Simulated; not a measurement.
Molecular dynamics, with input and output: C₄H₁₂FGa (part 1 of 3)

The run: molecular dynamics of C₄H₁₂FGa. Method and program: RKS PBE/def2-SVP.

It belongs to a series of runs on one base structure; here: dynamics from the highest image of the converged band. Figures and captions count atoms from 1; the log counts them from 0 in places.

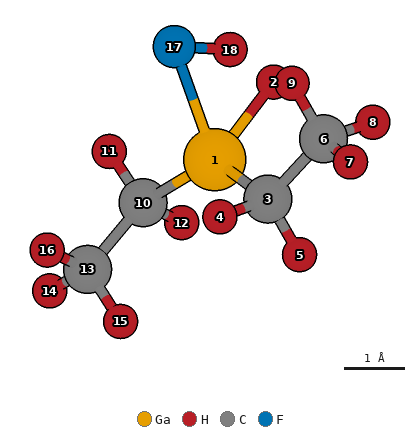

Figure 1. The input geometry (ball-and-stick view, seen at a tilt; atoms are numbered from 1 in the order of the input). Sticks mark near contacts.

The input:
```yaml
crystal:
  periodic: [false, false, false]
  atoms:
    - { symbol: Ga, position_ang: [0.072134, 0.089274, -0.338532] }
    - { symbol: H, position_ang: [-0.066068, 0.593764, 1.381051] }
    - { symbol: C, position_ang: [1.932975, 0.384977, -0.953384] }
    - { symbol: H, position_ang: [2.148993, -0.418151, -1.692486] }
    - { symbol: H, position_ang: [1.958739, 1.336034, -1.528787] }
    - { symbol: C, position_ang: [2.968487, 0.385863, 0.176769] }
    - { symbol: H, position_ang: [4.003174, 0.514922, -0.206826] }
    - { symbol: H, position_ang: [2.782986, 1.205857, 0.901262] }
    - { symbol: H, position_ang: [2.944764, -0.562356, 0.751748] }
    - { symbol: C, position_ang: [-1.737937, 0.064717, -1.146698] }
    - { symbol: H, position_ang: [-2.355135, -0.598958, -0.504479] }
    - { symbol: H, position_ang: [-2.153824, 1.087325, -1.008507] }
    - { symbol: C, position_ang: [-1.808833, -0.360719, -2.619178] }
    - { symbol: H, position_ang: [-2.850632, -0.34171, -3.005214] }
    - { symbol: H, position_ang: [-1.210862, 0.304612, -3.276559] }
    - { symbol: H, position_ang: [-1.429218, -1.39226, -2.772907] }
    - { symbol: F, position_ang: [0.19684, -1.51759, 0.994145] }
    - { symbol: H, position_ang: [0.053319, -0.460696, 1.468084] }
basis:
  gaussian: { orbitals: def2-SVP }
hamiltonian:
  xc: pbe
md:
  timestep: 0.5
  n_steps: 200
  ensemble: nve
  temperature: 100.0
  initial_velocities: maxwell_boltzmann
  seed: 11438
```

Hardware: 4 threads of Intel Xeon (Granite Rapids), 16 GiB of memory available, shared host.

Command:
```bash
dft run input.yaml --threads 4 --pin off --max-ram 5120MiB --backend cpu --events-out ev --progress --plain --runs-dir out
```

Output:
```
Engine: dft, x86_64-unknown-linux-gnu
Functional definition: PBE
  parameter kappa = 0.804
  parameter beta = 0.06672455060314922
  exchange = pbe_x(kappa = kappa, mu = beta*pi^2/3)
  correlation = pbe_c(beta = beta)
1831 factors; their error is unknown
mean field evaluation 1: about -59389.3672 eV, gradient 9.4e1 eV
mean field evaluation 2: about -59348.1666 eV, gradient 1.6e2 eV
mean field evaluation 4: about -59409.2964 eV, gradient 1.6e1 eV
mean field evaluation 8: about -59409.7770 eV, gradient 2.1e-1 eV
mean field evaluation 16: about -59409.6947 eV, gradient 2.5e-3 eV
mean field -59409.69471086 eV, -2183.2660112866 hartree, gradient 1.7e-5 eV, S^2 0.000000; 0 other end points of the search recorded, 0 dependent functions left out
the calculation of the forces begins
reference -59409.69475467 eV, -2183.2660128967 hartree; 38, 38 occupied and 124, 124 virtual orbitals, 1831 factors
md step     0: t =     0.00 fs  T =   100.0 K  F+E_penalty+E_count = -59409.69471086 eV  E_kin = 0.206816 eV  conserved = -59409.48789486 eV  (31 SCF iters)
these checks for a lower state are left out or cut short: starts, cluster_reference, orbital_swaps, neighbouring_geometries, increment
1831 factors; their error is unknown
mean field -59409.69004835 eV, -2183.2658399428 hartree, gradient 2.3e-5 eV, S^2 0.000000; 0 other end points of the search recorded, 0 dependent functions left out
the calculation of the forces begins
reference -59409.69009219 eV, -2183.2658415538 hartree; 38, 38 occupied and 124, 124 virtual orbitals, 1831 factors
md step     1: t =     0.50 fs  T =    97.8 K  F+E_penalty+E_count = -59409.69004835 eV  E_kin = 0.202211 eV  conserved = -59409.48783771 eV  (32 SCF iters)
[... from here on the SCF iterations and repeated set-up lines of each step are left out, up to the last step ...]
md step     2: t =     1.00 fs  T =    91.6 K  F+E_penalty+E_count = -59409.67706593 eV  E_kin = 0.189423 eV  conserved = -59409.48764261 eV  (32 SCF iters)
md step     3: t =     1.50 fs  T =    82.9 K  F+E_penalty+E_count = -59409.65888422 eV  E_kin = 0.171521 eV  conserved = -59409.48736323 eV  (32 SCF iters)
md step     4: t =     2.00 fs  T =    73.9 K  F+E_penalty+E_count = -59409.63990662 eV  E_kin = 0.152816 eV  conserved = -59409.48709074 eV  (32 SCF iters)
md step     5: t =     2.50 fs  T =    66.5 K  F+E_penalty+E_count = -59409.62440125 eV  E_kin = 0.137481 eV  conserved = -59409.48692042 eV  (32 SCF iters)
md step     6: t =     3.00 fs  T =    62.0 K  F+E_penalty+E_count = -59409.61503970 eV  E_kin = 0.128132 eV  conserved = -59409.48690762 eV  (32 SCF iters)
md step     7: t =     3.50 fs  T =    60.4 K  F+E_penalty+E_count = -59409.61203985 eV  E_kin = 0.124997 eV  conserved = -59409.48704325 eV  (32 SCF iters)
md step     8: t =     4.00 fs  T =    60.9 K  F+E_penalty+E_count = -59409.61330544 eV  E_kin = 0.126047 eV  conserved = -59409.48725860 eV  (32 SCF iters)
md step     9: t =     4.50 fs  T =    61.9 K  F+E_penalty+E_count = -59409.61547013 eV  E_kin = 0.128008 eV  conserved = -59409.48746205 eV  (32 SCF iters)
md step    10: t =     5.00 fs  T =    61.8 K  F+E_penalty+E_count = -59409.61531370 eV  E_kin = 0.127735 eV  conserved = -59409.48757848 eV  (32 SCF iters)
md step    11: t =     5.50 fs  T =    59.7 K  F+E_penalty+E_count = -59409.61094129 eV  E_kin = 0.123367 eV  conserved = -59409.48757386 eV  (32 SCF iters)
md step    12: t =     6.00 fs  T =    55.5 K  F+E_penalty+E_count = -59409.60234198 eV  E_kin = 0.114884 eV  conserved = -59409.48745789 eV  (32 SCF iters)
md step    13: t =     6.50 fs  T =    50.3 K  F+E_penalty+E_count = -59409.59126719 eV  E_kin = 0.103996 eV  conserved = -59409.48727148 eV  (32 SCF iters)
md step    14: t =     7.00 fs  T =    45.2 K  F+E_penalty+E_count = -59409.58059864 eV  E_kin = 0.093527 eV  conserved = -59409.48707210 eV  (32 SCF iters)
md step    15: t =     7.50 fs  T =    41.8 K  F+E_penalty+E_count = -59409.57345109 eV  E_kin = 0.086534 eV  conserved = -59409.48691705 eV  (32 SCF iters)
md step    16: t =     8.00 fs  T =    41.3 K  F+E_penalty+E_count = -59409.57226179 eV  E_kin = 0.085412 eV  conserved = -59409.48684993 eV  (32 SCF iters)
md step    17: t =     8.50 fs  T =    44.1 K  F+E_penalty+E_count = -59409.57808274 eV  E_kin = 0.091190 eV  conserved = -59409.48689291 eV  (33 SCF iters)
md step    18: t =     9.00 fs  T =    49.9 K  F+E_penalty+E_count = -59409.59023137 eV  E_kin = 0.103192 eV  conserved = -59409.48703981 eV  (33 SCF iters)
md step    19: t =     9.50 fs  T =    57.6 K  F+E_penalty+E_count = -59409.60639028 eV  E_kin = 0.119133 eV  conserved = -59409.48725733 eV  (31 SCF iters)
md step    20: t =    10.00 fs  T =    65.6 K  F+E_penalty+E_count = -59409.62313852 eV  E_kin = 0.135646 eV  conserved = -59409.48749219 eV  (32 SCF iters)
md step    21: t =    10.50 fs  T =    72.1 K  F+E_penalty+E_count = -59409.63680039 eV  E_kin = 0.149117 eV  conserved = -59409.48768292 eV  (32 SCF iters)
md step    22: t =    11.00 fs  T =    75.7 K  F+E_penalty+E_count = -59409.64442022 eV  E_kin = 0.156645 eV  conserved = -59409.48777478 eV  (32 SCF iters)
md step    23: t =    11.50 fs  T =    75.9 K  F+E_penalty+E_count = -59409.64462267 eV  E_kin = 0.156888 eV  conserved = -59409.48773486 eV  (32 SCF iters)
md step    24: t =    12.00 fs  T =    72.8 K  F+E_penalty+E_count = -59409.63810512 eV  E_kin = 0.150537 eV  conserved = -59409.48756828 eV  (32 SCF iters)
md step    25: t =    12.50 fs  T =    67.8 K  F+E_penalty+E_count = -59409.62753402 eV  E_kin = 0.140210 eV  conserved = -59409.48732402 eV  (32 SCF iters)
md step    26: t =    13.00 fs  T =    62.7 K  F+E_penalty+E_count = -59409.61676031 eV  E_kin = 0.129675 eV  conserved = -59409.48708525 eV  (32 SCF iters)
md step    27: t =    13.50 fs  T =    59.3 K  F+E_penalty+E_count = -59409.60951992 eV  E_kin = 0.122580 eV  conserved = -59409.48693984 eV  (32 SCF iters)
md step    28: t =    14.00 fs  T =    58.6 K  F+E_penalty+E_count = -59409.60807875 eV  E_kin = 0.121137 eV  conserved = -59409.48694221 eV  (32 SCF iters)
md step    29: t =    14.50 fs  T =    60.6 K  F+E_penalty+E_count = -59409.61240591 eV  E_kin = 0.125320 eV  conserved = -59409.48708564 eV  (32 SCF iters)
md step    30: t =    15.00 fs  T =    64.3 K  F+E_penalty+E_count = -59409.62027171 eV  E_kin = 0.132965 eV  conserved = -59409.48730699 eV  (32 SCF iters)
md step    31: t =    15.50 fs  T =    68.0 K  F+E_penalty+E_count = -59409.62820991 eV  E_kin = 0.140692 eV  conserved = -59409.48751821 eV  (32 SCF iters)
md step    32: t =    16.00 fs  T =    70.2 K  F+E_penalty+E_count = -59409.63287446 eV  E_kin = 0.145230 eV  conserved = -59409.48764492 eV  (32 SCF iters)
md step    33: t =    16.50 fs  T =    69.9 K  F+E_penalty+E_count = -59409.63220554 eV  E_kin = 0.144556 eV  conserved = -59409.48764999 eV  (32 SCF iters)
md step    34: t =    17.00 fs  T =    67.0 K  F+E_penalty+E_count = -59409.62602213 eV  E_kin = 0.138480 eV  conserved = -59409.48754184 eV  (32 SCF iters)
md step    35: t =    17.50 fs  T =    62.2 K  F+E_penalty+E_count = -59409.61594438 eV  E_kin = 0.128587 eV  conserved = -59409.48735764 eV  (32 SCF iters)
md step    36: t =    18.00 fs  T =    56.9 K  F+E_penalty+E_count = -59409.60481414 eV  E_kin = 0.117662 eV  conserved = -59409.48715188 eV  (32 SCF iters)
md step    37: t =    18.50 fs  T =    52.6 K  F+E_penalty+E_count = -59409.59583877 eV  E_kin = 0.108859 eV  conserved = -59409.48698015 eV  (32 SCF iters)
md step    38: t =    19.00 fs  T =    50.7 K  F+E_penalty+E_count = -59409.59170712 eV  E_kin = 0.104821 eV  conserved = -59409.48688662 eV  (32 SCF iters)
md step    39: t =    19.50 fs  T =    51.7 K  F+E_penalty+E_count = -59409.59388232 eV  E_kin = 0.106987 eV  conserved = -59409.48689532 eV  (31 SCF iters)
md step    40: t =    20.00 fs  T =    55.7 K  F+E_penalty+E_count = -59409.60222131 eV  E_kin = 0.115217 eV  conserved = -59409.48700442 eV  (32 SCF iters)
md step    41: t =    20.50 fs  T =    61.8 K  F+E_penalty+E_count = -59409.61500271 eV  E_kin = 0.127815 eV  conserved = -59409.48718727 eV  (32 SCF iters)
md step    42: t =    21.00 fs  T =    68.6 K  F+E_penalty+E_count = -59409.62935366 eV  E_kin = 0.141956 eV  conserved = -59409.48739790 eV  (32 SCF iters)
md step    43: t =    21.50 fs  T =    74.7 K  F+E_penalty+E_count = -59409.64198495 eV  E_kin = 0.154405 eV  conserved = -59409.48758037 eV  (32 SCF iters)
md step    44: t =    22.00 fs  T =    78.5 K  F+E_penalty+E_count = -59409.65007800 eV  E_kin = 0.162396 eV  conserved = -59409.48768174 eV  (32 SCF iters)
md step    45: t =    22.50 fs  T =    79.5 K  F+E_penalty+E_count = -59409.65211797 eV  E_kin = 0.164452 eV  conserved = -59409.48766608 eV  (32 SCF iters)
md step    46: t =    23.00 fs  T =    77.8 K  F+E_penalty+E_count = -59409.64844061 eV  E_kin = 0.160911 eV  conserved = -59409.48752974 eV  (32 SCF iters)
md step    47: t =    23.50 fs  T =    74.4 K  F+E_penalty+E_count = -59409.64126420 eV  E_kin = 0.153954 eV  conserved = -59409.48730971 eV  (32 SCF iters)
md step    48: t =    24.00 fs  T =    71.1 K  F+E_penalty+E_count = -59409.63408063 eV  E_kin = 0.147001 eV  conserved = -59409.48708010 eV  (32 SCF iters)
md step    49: t =    24.50 fs  T =    69.4 K  F+E_penalty+E_count = -59409.63049371 eV  E_kin = 0.143566 eV  conserved = -59409.48692726 eV  (32 SCF iters)
md step    50: t =    25.00 fs  T =    70.6 K  F+E_penalty+E_count = -59409.63289019 eV  E_kin = 0.145978 eV  conserved = -59409.48691193 eV  (32 SCF iters)
md step    51: t =    25.50 fs  T =    74.7 K  F+E_penalty+E_count = -59409.64151151 eV  E_kin = 0.154472 eV  conserved = -59409.48703935 eV  (32 SCF iters)
md step    52: t =    26.00 fs  T =    80.8 K  F+E_penalty+E_count = -59409.65437852 eV  E_kin = 0.167123 eV  conserved = -59409.48725522 eV  (32 SCF iters)
md step    53: t =    26.50 fs  T =    87.3 K  F+E_penalty+E_count = -59409.66812062 eV  E_kin = 0.180648 eV  conserved = -59409.48747292 eV  (32 SCF iters)
md step    54: t =    27.00 fs  T =    92.7 K  F+E_penalty+E_count = -59409.67930802 eV  E_kin = 0.191696 eV  conserved = -59409.48761217 eV  (32 SCF iters)
md step    55: t =    27.50 fs  T =    95.8 K  F+E_penalty+E_count = -59409.68569734 eV  E_kin = 0.198067 eV  conserved = -59409.48763042 eV  (31 SCF iters)
md step    56: t =    28.00 fs  T =    96.4 K  F+E_penalty+E_count = -59409.68692800 eV  E_kin = 0.199399 eV  conserved = -59409.48752891 eV  (32 SCF iters)
md step    57: t =    28.50 fs  T =    95.3 K  F+E_penalty+E_count = -59409.68452983 eV  E_kin = 0.197185 eV  conserved = -59409.48734459 eV  (32 SCF iters)
md step    58: t =    29.00 fs  T =    93.9 K  F+E_penalty+E_count = -59409.68135874 eV  E_kin = 0.194225 eV  conserved = -59409.48713380 eV  (32 SCF iters)
md step    59: t =    29.50 fs  T =    93.7 K  F+E_penalty+E_count = -59409.68071461 eV  E_kin = 0.193759 eV  conserved = -59409.48695517 eV  (31 SCF iters)
md step    60: t =    30.00 fs  T =    96.0 K  F+E_penalty+E_count = -59409.68541430 eV  E_kin = 0.198560 eV  conserved = -59409.48685459 eV  (32 SCF iters)
md step    61: t =    30.50 fs  T =   101.6 K  F+E_penalty+E_count = -59409.69705599 eV  E_kin = 0.210200 eV  conserved = -59409.48685622 eV  (32 SCF iters)
md step    62: t =    31.00 fs  T =   110.6 K  F+E_penalty+E_count = -59409.71563425 eV  E_kin = 0.228677 eV  conserved = -59409.48695709 eV  (32 SCF iters)
md step    63: t =    31.50 fs  T =   122.1 K  F+E_penalty+E_count = -59409.73958062 eV  E_kin = 0.252451 eV  conserved = -59409.48712980 eV  (32 SCF iters)
md step    64: t =    32.00 fs  T =   134.8 K  F+E_penalty+E_count = -59409.76619864 eV  E_kin = 0.278869 eV  conserved = -59409.48732933 eV  (32 SCF iters)
md step    65: t =    32.50 fs  T =   147.4 K  F+E_penalty+E_count = -59409.79238230 eV  E_kin = 0.304880 eV  conserved = -59409.48750276 eV  (32 SCF iters)
md step    66: t =    33.00 fs  T =   158.5 K  F+E_penalty+E_count = -59409.81545319 eV  E_kin = 0.327851 eV  conserved = -59409.48760199 eV  (32 SCF iters)
md step    67: t =    33.50 fs  T =   167.5 K  F+E_penalty+E_count = -59409.83391856 eV  E_kin = 0.346322 eV  conserved = -59409.48759633 eV  (32 SCF iters)
md step    68: t =    34.00 fs  T =   174.3 K  F+E_penalty+E_count = -59409.84794424 eV  E_kin = 0.360461 eV  conserved = -59409.48748374 eV  (32 SCF iters)
md step    69: t =    34.50 fs  T =   179.9 K  F+E_penalty+E_count = -59409.85935894 eV  E_kin = 0.372060 eV  conserved = -59409.48729927 eV  (32 SCF iters)
md step    70: t =    35.00 fs  T =   185.7 K  F+E_penalty+E_count = -59409.87108996 eV  E_kin = 0.383981 eV  conserved = -59409.48710884 eV  (32 SCF iters)
md step    71: t =    35.50 fs  T =   193.0 K  F+E_penalty+E_count = -59409.88612986 eV  E_kin = 0.399142 eV  conserved = -59409.48698737 eV  (32 SCF iters)
md step    72: t =    36.00 fs  T =   202.8 K  F+E_penalty+E_count = -59409.90637424 eV  E_kin = 0.419386 eV  conserved = -59409.48698834 eV  (31 SCF iters)
md step    73: t =    36.50 fs  T =   215.0 K  F+E_penalty+E_count = -59409.93181320 eV  E_kin = 0.444698 eV  conserved = -59409.48711547 eV  (31 SCF iters)
md step    74: t =    37.00 fs  T =   228.8 K  F+E_penalty+E_count = -59409.96047409 eV  E_kin = 0.473153 eV  conserved = -59409.48732080 eV  (31 SCF iters)
md step    75: t =    37.50 fs  T =   242.5 K  F+E_penalty+E_count = -59409.98915621 eV  E_kin = 0.501629 eV  conserved = -59409.48752738 eV  (31 SCF iters)
md step    76: t =    38.00 fs  T =   254.8 K  F+E_penalty+E_count = -59410.01461559 eV  E_kin = 0.526953 eV  conserved = -59409.48766296 eV  (32 SCF iters)
md step    77: t =    38.50 fs  T =   264.5 K  F+E_penalty+E_count = -59410.03468378 eV  E_kin = 0.546995 eV  conserved = -59409.48768876 eV  (32 SCF iters)
md step    78: t =    39.00 fs  T =   271.4 K  F+E_penalty+E_count = -59410.04890354 eV  E_kin = 0.561300 eV  conserved = -59409.48760397 eV  (32 SCF iters)
md step    79: t =    39.50 fs  T =   276.1 K  F+E_penalty+E_count = -59410.05855601 eV  E_kin = 0.571115 eV  conserved = -59409.48744140 eV  (31 SCF iters)
md step    80: t =    40.00 fs  T =   279.9 K  F+E_penalty+E_count = -59410.06616929 eV  E_kin = 0.578919 eV  conserved = -59409.48725047 eV  (32 SCF iters)
md step    81: t =    40.50 fs  T =   284.1 K  F+E_penalty+E_count = -59410.07474001 eV  E_kin = 0.587656 eV  conserved = -59409.48708374 eV  (31 SCF iters)
md step    82: t =    41.00 fs  T =   290.1 K  F+E_penalty+E_count = -59410.08689983 eV  E_kin = 0.599916 eV  conserved = -59409.48698425 eV  (31 SCF iters)
md step    83: t =    41.50 fs  T =   298.5 K  F+E_penalty+E_count = -59410.10422989 eV  E_kin = 0.617253 eV  conserved = -59409.48697655 eV  (31 SCF iters)
md step    84: t =    42.00 fs  T =   309.4 K  F+E_penalty+E_count = -59410.12686764 eV  E_kin = 0.639806 eV  conserved = -59409.48706133 eV  (31 SCF iters)
md step    85: t =    42.50 fs  T =   322.2 K  F+E_penalty+E_count = -59410.15348604 eV  E_kin = 0.666268 eV  conserved = -59409.48721757 eV  (31 SCF iters)
md step    86: t =    43.00 fs  T =   335.7 K  F+E_penalty+E_count = -59410.18163759 eV  E_kin = 0.694232 eV  conserved = -59409.48740541 eV  (31 SCF iters)
md step    87: t =    43.50 fs  T =   348.5 K  F+E_penalty+E_count = -59410.20839055 eV  E_kin = 0.720815 eV  conserved = -59409.48757605 eV  (32 SCF iters)
md step    88: t =    44.00 fs  T =   359.5 K  F+E_penalty+E_count = -59410.23110750 eV  E_kin = 0.743425 eV  conserved = -59409.48768290 eV  (32 SCF iters)
md step    89: t =    44.50 fs  T =   367.7 K  F+E_penalty+E_count = -59410.24817977 eV  E_kin = 0.760485 eV  conserved = -59409.48769449 eV  (32 SCF iters)
md step    90: t =    45.00 fs  T =   373.2 K  F+E_penalty+E_count = -59410.25951188 eV  E_kin = 0.771906 eV  conserved = -59409.48760605 eV  (32 SCF iters)
md step    91: t =    45.50 fs  T =   376.7 K  F+E_penalty+E_count = -59410.26657389 eV  E_kin = 0.779127 eV  conserved = -59409.48744700 eV  (32 SCF iters)
md step    92: t =    46.00 fs  T =   379.4 K  F+E_penalty+E_count = -59410.27192301 eV  E_kin = 0.784647 eV  conserved = -59409.48727602 eV  (32 SCF iters)
md step    93: t =    46.50 fs  T =   382.5 K  F+E_penalty+E_count = -59410.27827143 eV  E_kin = 0.791108 eV  conserved = -59409.48716379 eV  (32 SCF iters)
md step    94: t =    47.00 fs  T =   386.9 K  F+E_penalty+E_count = -59410.28739072 eV  E_kin = 0.800227 eV  conserved = -59409.48716353 eV  (31 SCF iters)
md step    95: t =    47.50 fs  T =   392.6 K  F+E_penalty+E_count = -59410.29930218 eV  E_kin = 0.812018 eV  conserved = -59409.48728402 eV  (31 SCF iters)
md step    96: t =    48.00 fs  T =   398.7 K  F+E_penalty+E_count = -59410.31214882 eV  E_kin = 0.824666 eV  conserved = -59409.48748308 eV  (31 SCF iters)
md step    97: t =    48.50 fs  T =   403.8 K  F+E_penalty+E_count = -59410.32284500 eV  E_kin = 0.835158 eV  conserved = -59409.48768713 eV  (32 SCF iters)
md step    98: t =    49.00 fs  T =   406.3 K  F+E_penalty+E_count = -59410.32821190 eV  E_kin = 0.840388 eV  conserved = -59409.48782363 eV  (32 SCF iters)
md step    99: t =    49.50 fs  T =   405.3 K  F+E_penalty+E_count = -59410.32609395 eV  E_kin = 0.838242 eV  conserved = -59409.48785188 eV  (31 SCF iters)
md step   100: t =    50.00 fs  T =   400.5 K  F+E_penalty+E_count = -59410.31601091 eV  E_kin = 0.828239 eV  conserved = -59409.48777164 eV  (31 SCF iters)
md step   101: t =    50.50 fs  T =   392.4 K  F+E_penalty+E_count = -59410.29918640 eV  E_kin = 0.811571 eV  conserved = -59409.48761491 eV  (31 SCF iters)
md step   102: t =    51.00 fs  T =   382.3 K  F+E_penalty+E_count = -59410.27806361 eV  E_kin = 0.790633 eV  conserved = -59409.48743016 eV  (31 SCF iters)
md step   103: t =    51.50 fs  T =   371.5 K  F+E_penalty+E_count = -59410.25555577 eV  E_kin = 0.768291 eV  conserved = -59409.48726505 eV  (31 SCF iters)
md step   104: t =    52.00 fs  T =   361.3 K  F+E_penalty+E_count = -59410.23428832 eV  E_kin = 0.747132 eV  conserved = -59409.48715662 eV  (31 SCF iters)
md step   105: t =    52.50 fs  T =   352.4 K  F+E_penalty+E_count = -59410.21601077 eV  E_kin = 0.728887 eV  conserved = -59409.48712368 eV  (31 SCF iters)
```
